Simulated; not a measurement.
# Phonons of Mn3BSb (Mn3SbB antiperovskite)

The plan: relax Mn3BSb (Mn3SbB antiperovskite), check its phonons, and, if the lattice is stable, compute its Eliashberg function and ρ(T).

Program: an electronic-structure code. Level of theory: DFT PBE, scalar-relativistic, plane waves, PAW. Results are calculated unless marked as measured.

The structure was built from a prototype and need not be the compound's stable phase.

**1. The starting structure**

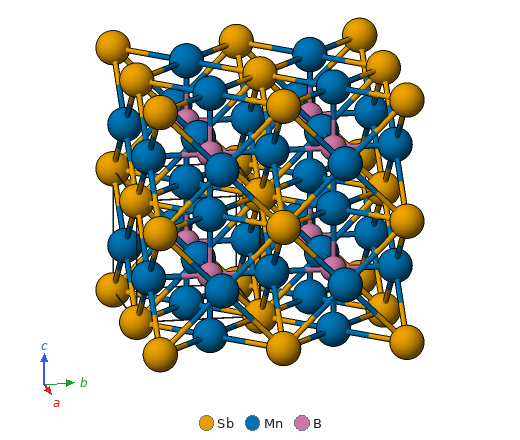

The starting structure, seen slightly off an axis (antimony orange, manganese blue, boron pink). 2×2×2 cells are drawn. Some periodic images of atoms are drawn too.

Coordinates:

```cif
data_structure
_symmetry_space_group_name_H-M 'Pm-3m'
_symmetry_Int_Tables_number 221
_cell_length_a 4.1369
_cell_length_b 4.1369
_cell_length_c 4.1369
_cell_angle_alpha 90.000
_cell_angle_beta 90.000
_cell_angle_gamma 90.000
_cell_volume 70.80
loop_
_atom_site_label
_atom_site_type_symbol
_atom_site_symmetry_multiplicity
_atom_site_Wyckoff_symbol
_atom_site_fract_x
_atom_site_fract_y
_atom_site_fract_z
_atom_site_occupancy
Sb1 Sb 1 a 0.00000 0.00000 0.00000 1
Mn1 Mn 3 c 0.50000 0.50000 0.00000 1
B1 B 1 b 0.50000 0.50000 0.50000 1
```

**2. Relaxing cell and atoms**

The structure is brought to rest under this functional.

Contents of input.yaml:

```yaml
crystal:
  lattice:
    - [4.13693, 0.0, 0.0]
    - [0.0, 4.13693, 0.0]
    - [0.0, 0.0, 4.13693]
  atoms:
    - { symbol: Sb, position: [0.0, 0.0, 0.0] }
    - { symbol: Mn, position: [0.5, 0.5, 0.0], spin: 3.11 }
    - { symbol: Mn, position: [0.5, 0.0, 0.5], spin: 3.11 }
    - { symbol: Mn, position: [0.0, 0.5, 0.5], spin: 3.11 }
    - { symbol: B, position: [0.5, 0.5, 0.5], spin: -0.21 }
kpoints:
  mp_grid: { grid: [6, 6, 6] }
hamiltonian:
  xc: pbe
scf:
  occupations: { method: gaussian, width: 0.1 }
output:
  forces: true
  stress: true
  eigenvalues: true
  populations: true
magnetization:
  spin_polarized: true
relax:
  adjacent_minimum: "off"
  f_tol: 0.005
  max_steps: 80
  cell: { stress_tol: 0.05 }
```

Run with:

```
> dft run input.yaml --threads 4 --pin off --max-ram 16384MiB --backend cpu --events-out ev --progress --plain --runs-dir out
```

Numbers of over 12 decimals in the logs are rounded to 6 here.

The program printed:

```text
Engine: dft, aarch64-unknown-linux-gnu
Pseudopotentials: kind: paw
Pseudopotential: Sb, paw, valence charge 15, recommended cutoff 420 eV (normal), Sb.paw
Pseudopotential: Mn, paw, valence charge 15, recommended cutoff 420 eV (normal), Mn.paw
Pseudopotential: B, paw, valence charge 3, recommended cutoff 420 eV (normal), B.paw
Functional definition: PBE
  parameter kappa = 0.804
  parameter beta = 0.066725
  exchange = pbe_x(kappa = kappa, mu = beta*pi^2/3)
  correlation = pbe_c(beta = beta)
Crystal: 5 atoms, lattice volume = 70.800 Å³
Basis set: ecut = 420 eV, 1357 PW (Γ), exchange–correlation on 60×60×60 points (8 copies of the dense FFT grid, shifted against one another)
Bands: 44, of which v1, the nominal top of the filled ones, is band 32 counted from 1 (31 counted from 0)
Symmetry: 48 space group operations
Space group: Pm-3m (ITA 221), of the structure as read, at distance tolerance 4.1e-5 Å
Magnetic group: BNS 221.92 (UNI 1594), of the structure as read, at distance tolerance 4.1e-5 Å
k-points: 20 of 216
Non-local potential: Sb, projectors of the file, l = 0: 2, l = 1: 2, l = 2: 2, l = 3: 2
Non-local potential: Mn, projectors of the file, l = 0: 3, l = 1: 2, l = 2: 3, l = 3: 1
Non-local potential: B, projectors of the file, l = 0: 2, l = 1: 2, l = 2: 1
PAW form: soft (Blöchl's): semilocal exchange-correlation on the pseudo side does not see the compensation charge
PAW one-centre angular grid: Sb, 590 points (default); XC on 64 Gauss nodes
PAW one-centre angular grid: Mn, 590 points (default); XC on 64 Gauss nodes
PAW one-centre angular grid: B, 110 points (default); XC on 64 Gauss nodes
Initial density: superposition of atomic densities (chi_scale 0.1, normalization cell)
Starting moments: Σ|m| = 9.54 μB on 4 of 5 sites
Initial wavefunctions: pseudopotential atomic-orbital guess
Functional: x = pbe(κ = 0.804, μ = 0.219515), c = pbe(β = 0.066725)
SCF iter   1: F=—  HF=-18329.234329 eV  |F-HF|=—  |Δ(HF+E_count)|=         —  Δρ=3.47e-2 (↑2.50e-2 ↓3.47e-2)  dr2=3.79e0  dr2_m=2.15e-1  M=8.904 μB ∫|m|=9.304 μB  β_m=0.30  ethr=3.10e-3  ⟨swp⟩=7.3  Hψ=6388  notcnv=0
Mixer restart at iter 1: flushing history
preconditioner: auto → Kerker (q_TF=auto, 2.676 Å⁻¹)  [metal: Δε(μ)=0.027 eV  Ē_g=7.143 eV  σ=0.100 eV  W_gap=0.15  n_scr=26 (ndim 8)  ℏωp=23.8 eV  f_vac=0.000  D(μ)=3.78/eV (n_scr^D=32)]
spin=Collinear: Kerker preconditioning applied to the charge; magnetization (m = ρ↑ − ρ↓) channel mixes plain (no charge-response kernel on spin).
SCF iter   2: F=—  HF=-18332.665817 eV  |F-HF|=—  |Δ(HF+E_count)|=    3.43e0  Δρ=2.59e-2 (↑2.35e-2 ↓2.59e-2)  dr2=3.09e0  dr2_m=1.60e-1  M=8.954 μB ∫|m|=9.431 μB  β_m=0.65  ethr=3.10e-3  ⟨swp⟩=2.0  Hψ=2428  notcnv=0  defer=120
SCF iter   3: F=—  HF=-18336.673732 eV  |F-HF|=—  |Δ(HF+E_count)|=    4.01e0  Δρ=1.43e-2 (↑1.25e-2 ↓1.43e-2)  dr2=1.58e0  dr2_m=1.58e-2  M=8.932 μB ∫|m|=9.557 μB  β_m=0.82  ethr=3.10e-3  ⟨swp⟩=2.5  Hψ=2720  notcnv=0  defer=125
SCF iter   4: F=—  HF=-18336.325748 eV  |F-HF|=—  |Δ(HF+E_count)|=   3.48e-1  Δρ=5.45e-3 (↑5.45e-3 ↓5.17e-3)  dr2=8.85e-2  dr2_m=2.28e-3  M=8.877 μB ∫|m|=9.673 μB  β_m=0.84  ethr=2.50e-3  ⟨swp⟩=2.7  Hψ=2697  notcnv=0  defer=137
SCF iter   5: F=—  HF=-18336.525877 eV  |F-HF|=—  |Δ(HF+E_count)|=         —  Δρ=1.99e-3 (↑1.39e-3 ↓1.99e-3)  dr2=5.22e-3  dr2_m=2.90e-4  M=8.883 μB ∫|m|=9.646 μB  β_m=0.84  ethr=1.40e-4  ⟨swp⟩=2.0  Hψ=2765  notcnv=0  defer=137
Mixer restart at iter 5: flushing history
SCF iter   6: F=—  HF=-18336.528105 eV  |F-HF|=—  |Δ(HF+E_count)|=   2.23e-3  Δρ=1.42e-3 (↑1.42e-3 ↓1.04e-3)  dr2=9.41e-4  dr2_m=7.71e-4  M=8.915 μB ∫|m|=9.682 μB  β_m=0.92  ethr=8.28e-6  ⟨swp⟩=2.1  Hψ=2547  notcnv=0  defer=135
SCF iter   7: F=—  HF=-18336.528464 eV  |F-HF|=—  |Δ(HF+E_count)|=   3.59e-4  Δρ=6.42e-4 (↑6.42e-4 ↓5.83e-4)  dr2=7.05e-4  dr2_m=9.89e-6  M=8.915 μB ∫|m|=9.682 μB  β_m=0.87  ethr=1.49e-6  ⟨swp⟩=2.0  Hψ=3037  notcnv=0  defer=135
SCF iter   8: F=—  HF=-18336.528484 eV  |F-HF|=—  |Δ(HF+E_count)|=   2.02e-5  Δρ=4.54e-4 (↑4.54e-4 ↓1.50e-4)  dr2=8.40e-5  dr2_m=4.43e-5  M=8.933 μB ∫|m|=9.701 μB  β_m=0.94  ethr=1.12e-6  ⟨swp⟩=2.0  Hψ=2911  notcnv=0  defer=135
SCF iter   9: F=—  HF=-18336.528464 eV  |F-HF|=—  |Δ(HF+E_count)|=   2.01e-5  Δρ=4.84e-5 (↑4.84e-5 ↓3.81e-5)  dr2=2.75e-6  dr2_m=5.07e-7  M=8.931 μB ∫|m|=9.699 μB  β_m=0.90  ethr=1.33e-7  ⟨swp⟩=2.5  Hψ=2826  notcnv=0  defer=135
SCF iter  10: F=—  HF=-18336.528463 eV  |F-HF|=—  |Δ(HF+E_count)|=   5.98e-7  Δρ=1.37e-5 (↑9.57e-6 ↓1.37e-5)  dr2=3.68e-7  dr2_m=2.62e-8  M=8.930 μB ∫|m|=9.699 μB  β_m=0.95  ethr=4.36e-9  ⟨swp⟩=2.0  Hψ=2493  notcnv=0  defer=135
SCF iter  11: F=—  HF=-18336.528463 eV  |F-HF|=—  |Δ(HF+E_count)|=   2.03e-7  Δρ=1.18e-5 (↑5.75e-6 ↓1.18e-5)  dr2=2.20e-7  dr2_m=1.06e-8  M=8.930 μB ∫|m|=9.699 μB  β_m=0.97  ethr=5.85e-10  ⟨swp⟩=1.6  Hψ=2078  notcnv=0  defer=135
SCF iter  12: F=—  HF=-18336.528463 eV  |F-HF|=—  |Δ(HF+E_count)|=   1.63e-8  Δρ=6.15e-6 (↑6.15e-6 ↓5.25e-6)  dr2=8.35e-8  dr2_m=3.48e-10  M=8.930 μB ∫|m|=9.698 μB  β_m=0.95  ethr=3.49e-10  ⟨swp⟩=2.0  Hψ=2481  notcnv=0  defer=135
SCF iter  13: F=-18336.528463 eV  HF=-18336.528463 eV  |F-HF|=3.87e-8  |Δ(HF+E_count)|=   1.64e-8  Δρ=4.42e-6 (↑3.72e-6 ↓4.42e-6)  dr2=4.54e-8  dr2_m=3.24e-10  M=8.930 μB ∫|m|=9.698 μB  ethr=1.33e-10  ⟨swp⟩=8.3  Hψ=6960  notcnv=0
SCF 1 converged in 13 iterations: F = -18336.528463 eV  dr2 = 4.54e-8
  greatest PAW one-centre occupation: 1.002 electrons in one spin orbital (limit 2), on the Mn atom at site 1 (counted from 0), in its partial waves of l = 1
relax step   1: F+E_penalty+E_count = -18336.52846332 eV  Δ(F+E_penalty+E_count) = +0.000e0 eV  max|allowed force component| = 4.912e-29 eV/Å  Δτ_max = 0.0000 Å  P = -2.188 GPa  Ω = 70.800 Å³  (13 SCF iters, dr2 threshold 1.00e-7 eV, accepted)
Crystal: 5 atoms, lattice volume = 69.732 Å³
Initial density: handed on by an earlier stage of this run
Starting moments: Σ|m| = 9.54 μB on 4 of 5 sites; this step starts from the density that it was given
Initial wavefunctions: those handed on with the density
iter 1 solved again at ethr=1.27e-5 eV; its pass at ethr=3.10e-3 eV (dr2=8.01e-3 eV) is discarded
SCF iter   1: F=—  HF=-18336.538184 eV  |F-HF|=—  |Δ(HF+E_count)|=         —  Δρ=5.38e-3 (↑5.38e-3 ↓2.76e-3)  dr2=7.93e-3  dr2_m=1.00e-2  M=8.764 μB ∫|m|=9.527 μB  β_m=0.65  ethr=1.27e-5  ⟨swp⟩=1.5  Hψ=7481  notcnv=0
preconditioner: auto → none  [metal: Δε(μ)=0.041 eV  Ē_g=7.117 eV  σ=0.100 eV  W_gap=0.23  n_scr=6 (ndim 8)  ℏωp=23.9 eV  f_vac=0.000  D(μ)=4.39/eV (n_scr^D=32)]
[...]
SCF iter   6: F=—  HF=-18336.543978 eV  |F-HF|=—  |Δ(HF+E_count)|=   1.56e-4  Δρ=6.75e-5 (↑1.93e-5 ↓6.75e-5)  dr2=4.52e-6  dr2_m=7.19e-7  M=8.538 μB ∫|m|=9.306 μB  β_m=0.79  ethr=5.53e-8  ⟨swp⟩=2.0  Hψ=2464  notcnv=0  defer=8
SCF iter   7: F=—  HF=-18336.543996 eV  |F-HF|=—  |Δ(HF+E_count)|=   1.80e-5  Δρ=1.13e-5 (↑6.47e-6 ↓1.13e-5)  dr2=8.32e-8  dr2_m=3.19e-8  M=8.536 μB ∫|m|=9.304 μB  β_m=0.81  ethr=7.18e-9  ⟨swp⟩=2.2  Hψ=2947  notcnv=0  defer=9
SCF iter   8: F=-18336.543997 eV  HF=-18336.543997 eV  |F-HF|=3.39e-8  |Δ(HF+E_count)|=   2.17e-7  Δρ=5.41e-6 (↑5.33e-6 ↓5.41e-6)  dr2=4.71e-8  dr2_m=4.91e-9  M=8.536 μB ∫|m|=9.303 μB  ethr=1.32e-10  ⟨swp⟩=3.4  Hψ=6375  notcnv=0
SCF 3 converged in 8 iterations: F = -18336.543997 eV  dr2 = 4.71e-8
relax step   3: F+E_penalty+E_count = -18336.54399664 eV  Δ(F+E_penalty+E_count) = -3.441e-3 eV  max|allowed force component| = 2.877e-29 eV/Å  Δτ_max = 0.0000 Å  P = +0.545 GPa  Ω = 68.526 Å³  energy of the carried Pulay correction = +1.280e-3 eV  (8 SCF iters, dr2 threshold 5.00e-7 eV, accepted)
[...]
relax step   4: F+E_penalty+E_count = -18336.54437612 eV  Δ(F+E_penalty+E_count) = -3.795e-4 eV  max|allowed force component| = 1.310e-29 eV/Å  Δτ_max = 0.0000 Å  P = +0.012 GPa  Ω = 68.858 Å³  energy of the carried Pulay correction = +1.091e-3 eV  (7 SCF iters, dr2 threshold 5.00e-7 eV, accepted)
Initial wavefunctions: pseudopotential atomic-orbital guess (no wavefunctions were taken with the density)
iter 1 solved again at ethr=3.08e-8 eV; its pass at ethr=3.10e-3 eV (dr2=1.94e-5 eV) is discarded
SCF iter   1: F=—  HF=-18336.543270 eV  |F-HF|=—  |Δ(HF+E_count)|=         —  Δρ=3.88e-5 (↑2.72e-5 ↓3.88e-5)  dr2=1.32e-6  dr2_m=1.19e-7  M=8.575 μB ∫|m|=9.349 μB  β_m=0.65  ethr=3.08e-8  ⟨swp⟩=3.5  Hψ=11494  notcnv=0
preconditioner: auto → none  [metal: Δε(μ)=0.022 eV  Ē_g=7.164 eV  σ=0.100 eV  W_gap=0.12  n_scr=6 (ndim 8)  ℏωp=24.1 eV  f_vac=0.000  D(μ)=3.85/eV (n_scr^D=32)]
SCF iter   2: F=—  HF=-18336.543271 eV  |F-HF|=—  |Δ(HF+E_count)|=   6.47e-7  Δρ=1.97e-5 (↑1.97e-5 ↓1.57e-5)  dr2=7.45e-7  dr2_m=4.16e-8  M=8.575 μB ∫|m|=9.349 μB  β_m=0.43  ethr=2.10e-9  ⟨swp⟩=2.0  Hψ=2303  notcnv=0
SCF iter   3: F=—  HF=-18336.543271 eV  |F-HF|=—  |Δ(HF+E_count)|=   5.35e-7  Δρ=1.12e-5 (↑1.12e-5 ↓1.04e-5)  dr2=5.43e-8  dr2_m=2.79e-8  M=8.575 μB ∫|m|=9.349 μB  β_m=0.48  ethr=1.18e-9  ⟨swp⟩=2.5  Hψ=2787  notcnv=0
SCF iter   4: F=—  HF=-18336.543272 eV  |F-HF|=—  |Δ(HF+E_count)|=   3.95e-7  Δρ=6.36e-6 (↑3.00e-6 ↓6.36e-6)  dr2=2.00e-8  dr2_m=7.68e-9  M=8.575 μB ∫|m|=9.349 μB  β_m=0.58  ethr=8.62e-11  ⟨swp⟩=2.0  Hψ=2187  notcnv=0
SCF iter   5: F=—  HF=-18336.543272 eV  |F-HF|=—  |Δ(HF+E_count)|=   1.62e-7  Δρ=4.86e-6 (↑4.67e-6 ↓4.86e-6)  dr2=7.58e-9  dr2_m=1.27e-8  M=8.575 μB ∫|m|=9.349 μB  β_m=0.79  ethr=3.18e-11  ⟨swp⟩=2.0  Hψ=2956  notcnv=0
SCF iter   6: F=—  HF=-18336.543272 eV  |F-HF|=—  |Δ(HF+E_count)|=   1.36e-7  Δρ=3.09e-6 (↑3.09e-6 ↓8.08e-7)  dr2=5.75e-9  dr2_m=1.45e-9  M=8.574 μB ∫|m|=9.348 μB  β_m=0.78  ethr=1.20e-11  ⟨swp⟩=2.8  Hψ=3251  notcnv=0
SCF iter   7: F=—  HF=-18336.543272 eV  |F-HF|=—  |Δ(HF+E_count)|=   2.21e-9  Δρ=3.99e-7 (↑3.99e-7 ↓2.99e-7)  dr2=2.97e-10  dr2_m=1.78e-11  M=8.574 μB ∫|m|=9.348 μB  β_m=0.85  ethr=9.13e-12  ⟨swp⟩=2.2  Hψ=2237  notcnv=0
SCF iter   8: F=—  HF=-18336.543272 eV  |F-HF|=—  |Δ(HF+E_count)|=   1.88e-9  Δρ=5.90e-8 (↑2.97e-8 ↓5.90e-8)  dr2=7.30e-13  dr2_m=1.11e-12  M=8.574 μB ∫|m|=9.348 μB  β_m=0.92  ethr=1.00e-12  ⟨swp⟩=2.0  Hψ=2295  notcnv=0
SCF iter   9: F=-18336.543272 eV  HF=-18336.543272 eV  |F-HF|=7.28e-12  |Δ(HF+E_count)|=  7.28e-12  Δρ=1.50e-8 (↑1.35e-8 ↓1.50e-8)  dr2=4.67e-13  dr2_m=1.04e-14  M=8.574 μB ∫|m|=9.348 μB  ethr=1.00e-12  ⟨swp⟩=2.0  Hψ=4894  notcnv=0
SCF 5 converged in 9 iterations: F = -18336.543272 eV  dr2 = 4.67e-13
relax step   5: F+E_penalty+E_count = -18336.54327185 eV  Δ(F+E_penalty+E_count) = +1.104e-3 eV  max|allowed force component| = 2.264e-29 eV/Å  Δτ_max = 0.0000 Å  P = +0.010 GPa  Ω = 68.858 Å³  stress off target by 9.65e-3 GPa  SCF on the basis re-selected at this cell (its energy is not comparable with the rows above)  (9 SCF iters)
basis re-selected at this cell: Δ(F+E_penalty+E_count) = +1.104e-3 eV, ΔP = -0.002 GPa vs the last step (what re-selecting the basis moved, of the pressure what is left beyond the Pulay correction that the steps carried, after the strain that the cell walked since its last selection, with what the two solves' SCF thresholds leave and, on support functions, any second-order correction that the steps lacked; it is no m [...]
SCF converged after 9 iterations
Magnetization: 8.5744 μB (35.7872 up, 27.2128 down)
Absolute magnetization: 9.3489 μB (∫|ρ↑−ρ↓|, with the PAW one-centre terms)
Spin contamination: 0.2287 ħ² per cell (⟨S²⟩ above its minimum at these occupations)
Per-site moments (μB) at R_I (Å): [(-0.062676, 1.195528), (2.601047, 0.845366), (2.601047, 0.845366), (2.601047, 0.845366), (-0.201711, 0.845366)]
Free energy (F): -18336.543272 eV
Harris-Foulkes:  -18336.543272 eV  (|F-HF|=7.28e-12)
Internal energy: -18336.524019 eV  (E = F + TS)
E sigma→0 (E₀):  -18336.533645 eV
Entropy (-TS):   -0.019253 eV (-3.851 meV/atom)
Fermi energy:    15.523683 eV
--- Per-component energies (eV) ---
  E_band       = -758.090951
  E_kinetic    = 1174.062517
  E_local      = -7098.856293  (includes V_loc(G=0)·N_el)
  E_nonlocal   = 1112.195721
  E_hartree    = 3018.247497
  E_xc         = -511.697118
  E_vxc        = -571.178578  (∫ρ·V_xc dr)
  E_paw        = -8564.982890  (= ΣΔE_a)
  E_vpaw       = -1410.809211  (= ΣTr[D̂ρ^β])
  E_aug_tail   = -0.000033  (compensation charges beyond the density's cutoff)
  E_ewald      = -7465.493419
  E_smearing   = -0.019253  (= −TS)
  E_closure    = 0.000000  (closes the sum)
  Σ components = -18336.543272   (vs F -18336.543272, Δ=0.00e0)
--- Forces (eV/Å), atoms counted from 1 ---
  atom   1  Sb    -0.00000000    -0.00000000    -0.00000000
  atom   2  Mn    -0.00000000    -0.00000000     0.00000000
  atom   3  Mn    -0.00000000     0.00000000    -0.00000000
  atom   4  Mn     0.00000000     0.00000000    -0.00000000
  atom   5  B      0.00000000    -0.00000000     0.00000000
  max |Σ_I F_I| component: 2.63e-29 eV/Å
--- Stress (GPa, compression-positive) ---
        0.009650      -0.000000       0.000000
       -0.000000       0.009650       0.000000
        0.000000       0.000000       0.009650
  P = ⅓ Tr σ = 0.0097 GPa (0.097 kbar)
--- Band table (eV; the first three rows and the last of 40) ---
  k-point 0 ↑: bands = [... 28 lower, 13.6029, 13.6029, 14.0698, 14.0698, 14.5879, 14.8847, 14.8847, 14.8847, ... 8 higher]
  k-point 1 ↑: bands = [... 28 lower, 13.5968, 13.7719, 13.7719, 14.0699, 14.4798, 14.8850, 15.0055, 15.0055, ... 8 higher]
  k-point 2 ↑: bands = [... 28 lower, 13.3705, 13.7608, 13.7608, 14.0271, 14.2212, 14.8855, 15.7156, 15.7156, ... 8 higher]
  k-point 19 ↓: bands = [... 28 lower, 15.7016, 15.7016, 15.7016, 16.8556, 16.8556, 17.1983, 17.6004, 17.6004, ... 8 higher]
--- Relaxed structure (4 steps of the walk, 4 accepted, 1 SCFs on fresh bases) ---
  F+E_penalty+E_count = -18336.54327185 eV   max|allowed force component| = 2.264e-29 eV/Å   (the final SCF, on the basis selected at the relaxed cell)
  cell:  # Å, volume = 68.8577 Å³
    - [4.098745, 0, 0.0]
    - [0, 4.098745, 0.0]
    - [0, 0.0, 4.098745]
  atoms:
    - { symbol: Sb, position: [0, 0, 0] }
    - { symbol: Mn, position: [0.5, 0.5, 0] }
    - { symbol: Mn, position: [0.5, 0, 0.5] }
    - { symbol: Mn, position: [0, 0.5, 0.5] }
    - { symbol: B, position: [0.5, 0.5, 0.5] }
--- Löwdin populations: 5 sites ---
  site symbol       q [e]    m [muB]
     0     Sb     15.2801    -0.1368
     1     Mn     14.4106     3.0514
     2     Mn     14.4106     3.0514
     3     Mn     14.4106     3.0514
     4      B      4.0376    -0.4083
  spilling = 0.007154 (of n_electrons = 63.000000)
```

It took 14 s on 4 threads of Arm Neoverse V1, shared host; peak memory 0.48 GiB; 52 s of CPU time.

Step by step:

| step | energy less that of the first step (eV) | largest force component (eV/Å) | pressure (GPa) | volume (Å³) |
| --- | --- | --- | --- | --- |
| 1 | 0.0000 | 0.0000 | -2.19 | 70.80 |
| 2 | -0.0121 | 0.0000 | -1.18 | 69.73 |
| 3 | -0.0155 | 0.0000 | 0.54 | 68.53 |
| 4 | -0.0159 | 0.0000 | 0.01 | 68.86 |
| 5* | -0.0148 | 0.0000 | 0.01 | 68.86 |

Relaxation steps marked * repeat the geometry before them on a plane-wave basis chosen anew for their cell, so energy and pressure can jump there.

The run keeps the 48 symmetry operations that it works with, so distortions that break them were not tested.

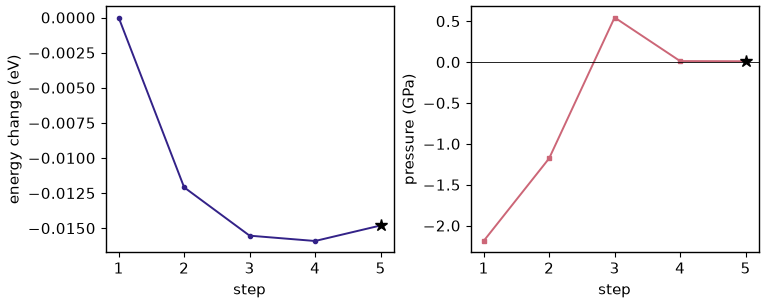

Energy and pressure along the relaxation. Stars mark steps on a basis chosen anew.

| conventional cell, symmetrised | before | after | change |
| --- | --- | --- | --- |
| a (Å) | 4.137 | 4.099 | -0.9 % |
| b (Å) | 4.137 | 4.099 | -0.9 % |
| c (Å) | 4.137 | 4.099 | -0.9 % |
| volume (Å³/atom) | 14.16 | 13.77 | -2.7 % |

The relaxed structure:

```xyz
5
Lattice="4.0987 0.0000 0.0000 0.0000 4.0987 0.0000 0.0000 0.0000 4.0987" Properties=species:S:1:pos:R:3 pbc="T T T"
Sb    0.0000    0.0000    0.0000
Mn    2.0494    2.0494    0.0000
Mn    2.0494    0.0000    2.0494
Mn    0.0000    2.0494    2.0494
B     2.0494    2.0494    2.0494
```

Numbers from this step:

```yaml
magnetization: 8.574 μB
absolute_magnetization: 9.349 μB
site_moments: -0.06268, 2.601, 2.601, 2.601, -0.2017 μB
pressure: 0.009650 GPa
volume_per_atom: 13.77 Å³
metallic_on_mesh: yes
gap_on_the_k_mesh: 0 eV
```

The largest force is now zero by symmetry and the largest stress component 0.0097 GPa, small enough for phonons.

(Continued in part 2 of 3.)

[Logs are printed without paths, hosts, clocks, repeated set-up lines and the standing remarks that a program may print on its own settings, such as how far it seeks lower states.]

[Hosts, paths, dates, database ids (printed as entryN), source tags and the programs' standing remarks are cut or masked in the printed files.]
